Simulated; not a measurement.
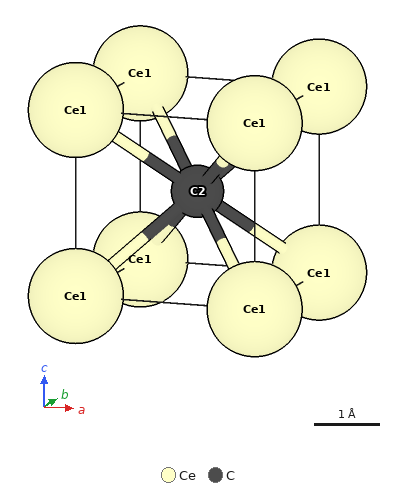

Figure 1. The structure as given in the input (ball-and-stick view of the cell of the calculation, seen slightly off an axis; atoms are numbered from 1 in the order of the input). An atom can appear more than once, as a periodic image.

**Two runs on CeC**

System: CeC (Pm-3m, 2 atoms in the cell).
Method of the first run: DFT PBEsol, scalar-relativistic, plane waves, PAW, no spin polarisation.

The structure was built on a prototype by a generator; it need not be a known phase. Text and figures count atoms from 1; the logs count them from 0 in places.

**The input, the first run**
```yaml
crystal:
  lattice:
    - [2.9566476417, 0.0, 0.0]
    - [0.0, 2.9566476417, 0.0]
    - [0.0, 0.0, 2.9566476417]
  atoms:
    - { symbol: Ce, position: [0.0, 0.0, 0.0] }
    - { symbol: C, position: [0.5, 0.5, 0.5] }
basis:
  ecutwfc: 420
  ecutrho_ratio: 4
kpoints:
  mp_grid: { grid: [12, 12, 12] }
hamiltonian:
  xc: pbesol
scf:
  occupations: { method: gaussian, width: 0.05 }
output:
  forces: true
  stress: true
  eigenvalues: true
```

Command:
```bash
dft run input.yaml --threads 4 --pin off --max-ram 8192MiB --backend cpu --events-out ev --progress --plain --runs-dir out
```

Hardware: 4 threads of Arm Neoverse V1, 24 GiB of memory available, shared host.

**Output, shortened to warnings, some set-up lines, iterations and results (the first run)**
```
Basis set: ecut = 420 eV, 485 PW (Γ), exchange–correlation on 40×40×40 points (8 copies of the dense FFT grid, shifted against one another)
Symmetry: 48 space group operations
k-points: 84 of 1728
Initial density: superposition of atomic densities (neutral atoms: chi_scale 0, normalization atom), corrected by the library's trained network
[...]
SCF iter   1: F=—  HF=-6730.903528 eV  |F-HF|=—  |Δ(HF+E_count)|=         —  Δρ=3.94e-2  dr2=4.59e-1  ethr=1.77e-3  ⟨swp⟩=5.9  Hψ=8427  notcnv=0
SCF iter   2: F=—  HF=-6730.886385 eV  |F-HF|=—  |Δ(HF+E_count)|=   1.71e-2  Δρ=3.08e-2  dr2=2.85e-1  ethr=1.77e-3  ⟨swp⟩=1.0  Hψ=2185  notcnv=0
SCF iter   3: F=—  HF=-6730.859606 eV  |F-HF|=—  |Δ(HF+E_count)|=   2.68e-2  Δρ=4.87e-3  dr2=6.84e-3  ethr=1.77e-3  ⟨swp⟩=2.0  Hψ=1987  notcnv=0
SCF iter   4: F=—  HF=-6730.858259 eV  |F-HF|=—  |Δ(HF+E_count)|=   1.35e-3  Δρ=6.87e-4  dr2=1.47e-4  ethr=4.28e-5  ⟨swp⟩=2.7  Hψ=2304  notcnv=0  defer=43
SCF iter   5: F=—  HF=-6730.858238 eV  |F-HF|=—  |Δ(HF+E_count)|=   2.11e-5  Δρ=4.84e-5  dr2=5.20e-7  ethr=9.18e-7  ⟨swp⟩=2.0  Hψ=1704  notcnv=0  defer=43
SCF iter   6: F=—  HF=-6730.858245 eV  |F-HF|=—  |Δ(HF+E_count)|=   6.63e-6  Δρ=9.81e-6  dr2=2.62e-8  ethr=6.25e-10  ⟨swp⟩=9.9  Hψ=8346  notcnv=0
SCF iter   7: F=-6730.858245 eV  HF=-6730.858245 eV  |F-HF|=1.53e-9  |Δ(HF+E_count)|=   4.02e-9  Δρ=2.50e-6  dr2=2.02e-9  ethr=1.64e-10  ⟨swp⟩=2.5  Hψ=4295  notcnv=0
SCF 1 converged in 7 iterations: F = -6730.858245 eV  dr2 = 2.02e-9
SCF converged after 7 iterations
Free energy (F): -6730.858245 eV
Harris-Foulkes:  -6730.858245 eV  (|F-HF|=1.53e-9)
Internal energy: -6730.855601 eV  (E = F + TS)
E sigma→0 (E₀):  -6730.856923 eV
Entropy (-TS):   -0.002644 eV (-1.322 meV/atom)
Fermi energy:    18.931089 eV
--- Per-component energies (eV) ---
  E_band       = 107.754200
  E_kinetic    = 471.066535
  E_local      = -207.779047  (includes V_loc(G=0)·N_el)
  E_nonlocal   = -17.310923
  E_hartree    = 73.480975
  E_xc         = -275.236630
  E_vxc        = -314.178208  (∫ρ·V_xc dr)
  E_paw        = -5482.382995  (= ΣΔE_a)
  E_vpaw       = 28.993909  (= ΣTr[D̂ρ^β])
  E_aug_tail   = 0.000007  (compensation charges beyond the density's cutoff)
  E_ewald      = -1292.940920
  E_core_change = 0.247396  (= ΣΔE_core)
  E_smearing   = -0.002644  (= −TS)
  E_closure    = -0.000000  (closes the sum)
  Σ components = -6730.858245   (vs F -6730.858245, Δ=0.00e0)
--- Forces (eV/Å), atoms counted from 1 ---
  atom   1  Ce    -0.00000000    -0.00000000    -0.00000000
  atom   2  C      0.00000000    -0.00000000     0.00000000
  max |Σ_I F_I| component: 8.87e-31 eV/Å
--- Stress (GPa, compression-positive) ---
       16.654374      -0.000000       0.000000
       -0.000000      16.654374       0.000000
        0.000000       0.000000      16.654374
  P = ⅓ Tr σ = 16.6544 GPa (166.544 kbar)
```

The input of the second run differs as follows (lines with − go, lines with + come):
```diff
-    - [2.9566476417, 0.0, 0.0]
-    - [0.0, 2.9566476417, 0.0]
-    - [0.0, 0.0, 2.9566476417]
+    - [3.0622552657, 0.0, 0.0]
+    - [0.0, 3.0622552657, 0.0]
+    - [0.0, 0.0, 3.0622552657]
```

Predict how the results change.

With the same functional and potentials, the second run lies 63.7 meV per atom lower. The pressure goes from 16.65 to −0.98 GPa. The volume per atom goes from 12.92 to 14.36 Å³. The SCF takes 6 iterations against 7. The plane waves at Γ go from 485 to 587.

**Output, shortened to warnings, some set-up lines, iterations and results (the second run)**
```
Basis set: ecut = 420 eV, 587 PW (Γ), exchange–correlation on 48×48×48 points (8 copies of the dense FFT grid, shifted against one another)
Symmetry: 48 space group operations
k-points: 84 of 1728
Initial density: superposition of atomic densities (neutral atoms: chi_scale 0, normalization atom), corrected by the library's trained network
[...]
SCF iter   1: F=—  HF=-6730.997944 eV  |F-HF|=—  |Δ(HF+E_count)|=         —  Δρ=2.08e-2  dr2=1.32e-1  ethr=1.77e-3  ⟨swp⟩=5.9  Hψ=8383  notcnv=0
SCF iter   2: F=—  HF=-6730.992694 eV  |F-HF|=—  |Δ(HF+E_count)|=   5.25e-3  Δρ=1.56e-2  dr2=7.82e-2  ethr=8.25e-4  ⟨swp⟩=1.0  Hψ=2185  notcnv=0
SCF iter   3: F=—  HF=-6730.985991 eV  |F-HF|=—  |Δ(HF+E_count)|=   6.70e-3  Δρ=2.56e-3  dr2=2.16e-3  ethr=4.89e-4  ⟨swp⟩=2.0  Hψ=1983  notcnv=0  defer=1
SCF iter   4: F=—  HF=-6730.985693 eV  |F-HF|=—  |Δ(HF+E_count)|=   2.98e-4  Δρ=4.22e-4  dr2=4.77e-5  ethr=1.35e-5  ⟨swp⟩=2.0  Hψ=2009  notcnv=0  defer=9
SCF iter   5: F=—  HF=-6730.985681 eV  |F-HF|=—  |Δ(HF+E_count)|=   1.24e-5  Δρ=4.44e-5  dr2=5.88e-7  ethr=2.98e-7  ⟨swp⟩=2.9  Hψ=1994  notcnv=0  defer=9
SCF iter   6: F=-6730.985681 eV  HF=-6730.985681 eV  |F-HF|=3.54e-8  |Δ(HF+E_count)|=   4.98e-8  Δρ=9.84e-6  dr2=4.37e-8  ethr=6.25e-10  ⟨swp⟩=8.8  Hψ=7137  notcnv=0
SCF 1 converged in 6 iterations: F = -6730.985681 eV  dr2 = 4.37e-8
SCF converged after 6 iterations
Free energy (F): -6730.985681 eV
Harris-Foulkes:  -6730.985681 eV  (|F-HF|=3.54e-8)
Internal energy: -6730.982960 eV  (E = F + TS)
E sigma→0 (E₀):  -6730.984320 eV
Entropy (-TS):   -0.002721 eV (-1.361 meV/atom)
Fermi energy:    16.874507 eV
--- Per-component energies (eV) ---
  E_band       = 75.241003
  E_kinetic    = 464.241639
  E_local      = -259.463737  (includes V_loc(G=0)·N_el)
  E_nonlocal   = -17.538808
  E_hartree    = 84.816796
  E_xc         = -272.742130
  E_vxc        = -310.862237  (∫ρ·V_xc dr)
  E_paw        = -5482.192698  (= ΣΔE_a)
  E_vpaw       = 29.230468  (= ΣTr[D̂ρ^β])
  E_aug_tail   = 0.000006  (compensation charges beyond the density's cutoff)
  E_ewald      = -1248.351424
  E_core_change = 0.247396  (= ΣΔE_core)
  E_smearing   = -0.002721  (= −TS)
  E_closure    = -0.000000  (closes the sum)
  Σ components = -6730.985681   (vs F -6730.985681, Δ=0.00e0)
--- Forces (eV/Å), atoms counted from 1 ---
  atom   1  Ce    -0.00000000     0.00000000     0.00000000
  atom   2  C      0.00000000     0.00000000     0.00000000
  max |Σ_I F_I| component: 2.07e-30 eV/Å
--- Stress (GPa, compression-positive) ---
       -0.981214       0.000000       0.000000
       -0.000000      -0.981214       0.000000
        0.000000       0.000000      -0.981214
  P = ⅓ Tr σ = -0.9812 GPa (-9.812 kbar)
```

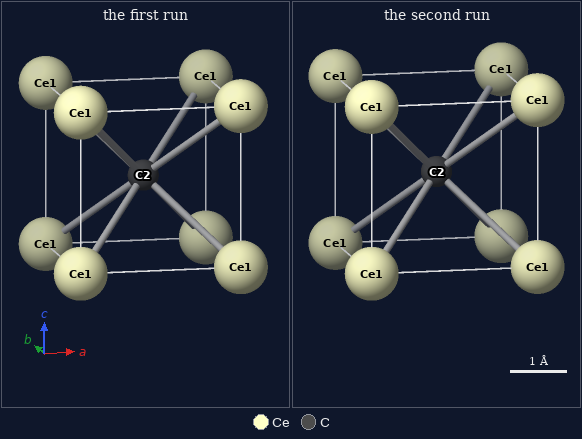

Figure 2. The two input geometries at one scale (ball-and-stick view of the cell of the calculation, seen slightly off an axis). The atoms keep their places relative to the cell (all moves are under 0.005 Å). Cell: a = b = c 2.957 → 3.062 Å (+3.6 %). Volume +11.1 %. Among the contacts that change: Ce1–C2 2.561 → 2.652 Å.

**The two runs side by side**

| quantity | the first run | the second run |
| --- | --- | --- |
| outcome | converged | converged |
| free energy per atom (eV) | −3365.4291 | −3365.4928 |
| energy per atom, smearing taken to zero (eV) | −3365.4285 | −3365.4922 |
| gap on the mesh (eV) | 0.00 | 0.00 |
| pressure (GPa) | 16.65 | −0.98 |
| volume per atom (Å³) | 12.92 | 14.36 |
| largest force (eV/Å) | 0.000 | 0.000 |
| SCF iterations | 7 | 6 |
| irreducible k-points | 84 | 84 |
| plane waves at Γ | 485 | 587 |
| wall time (shared host) | 0.86 s | 0.89 s |

For both runs: The f shell of Ce is treated without spin polarisation, U or localised f states, so volume, moduli and energies can differ much from those of the real material. For the first run: The cell is under a pressure of 16.7 GPa at this level, so it is not at its equilibrium volume.
